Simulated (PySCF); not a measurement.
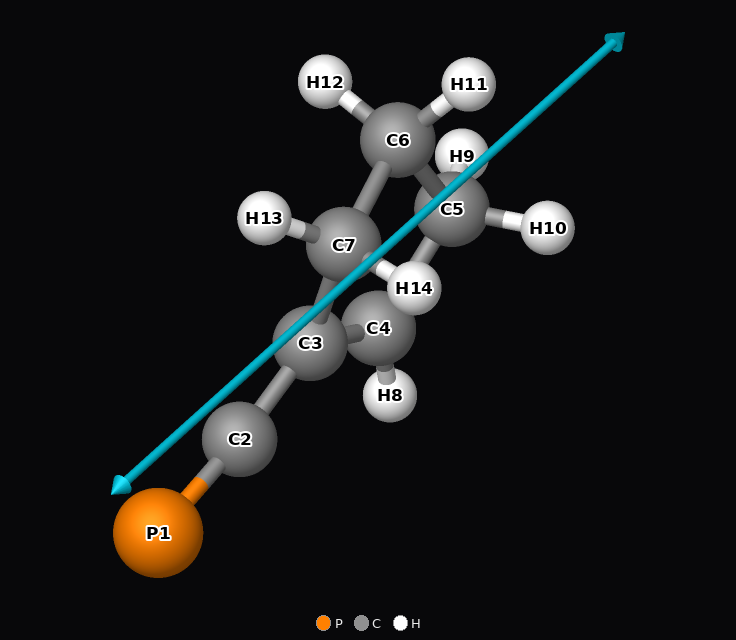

The double arrow shows the direction of the transition dipole to excited singlet state 3 (its length means nothing). Geometry: a distorted geometry made from a computed GFN2-xTB structure, not a minimum. Level of theory: TDDFT CAM-B3LYP/def2-SVPD, vertical, gas phase, core orbitals frozen in the response (PySCF 2.14.0).

> How is the transition polarised?

Nearly parallel to the P1–C2 bond.

> Give its energy, strength and character.

4.16 eV (298 nm), oscillator strength 0.10, mainly HOMO → LUMO (weight 0.59); transition dipole 2.56 D.

Time and hardware: the TDDFT CAM-B3LYP/def2-SVPD run behind this (14 atoms in its input) took 76 s of wall time on one thread (processor not recorded).
